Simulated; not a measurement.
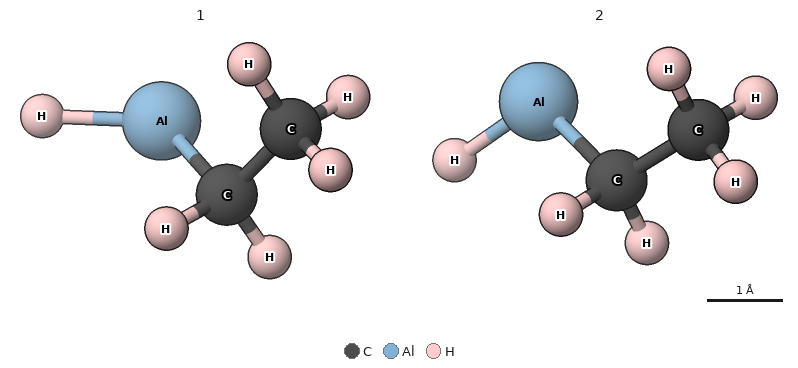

Two geometries of C₂H₆Al (multiplicity 2), drawn at one scale. One is the start of a relaxation, the other its converged end. Style: ball-and-stick. Shown from a free direction.

Computed with UKS BHLYP-D4/def2-SVP. (collinear spin; force threshold 0.015 eV/Å; at most 40 steps)

**Which geometry has the lower energy?**

Structure 2 is the relaxed one. The run was meant to prepare an end point of a later path (torsion) calculation, from a guessed geometry; whether the relaxed structure still is that end point isn't judged here. An H atom moves most after the best rigid fit: 0.75 Å. Largest moves by element: H 0.75 Å, Al 0.46 Å, C 0.23 Å. Among the contacts that change: C–C 1.454 → 1.524 Å, C–H 1.157 → 1.101 Å, C–H 1.061 → 1.094 Å, Al–C 1.989 → 1.975 Å. Among the angles between lasting bonds that change: C–C–Al 110.7° → 119.6°, C–Al–H 122.0° → 116.5°, Al–C–H 108.6° → 105.1°. Among other motions, groups turn about Al–C by about 55°. The energy falls by 7.20 kcal/mol in 10 accepted moves (11 points after the start). Largest force component: 3.7 eV/Å at the start, 0.0024 eV/Å at the end. The line search rejected the trial step at point 8 of the run, counted from 0. The run took 20 s on 2 threads of Intel(R) Xeon(R) Platinum 8488C (Sapphire Rapids) (shared host), peak memory 0.2 GiB.
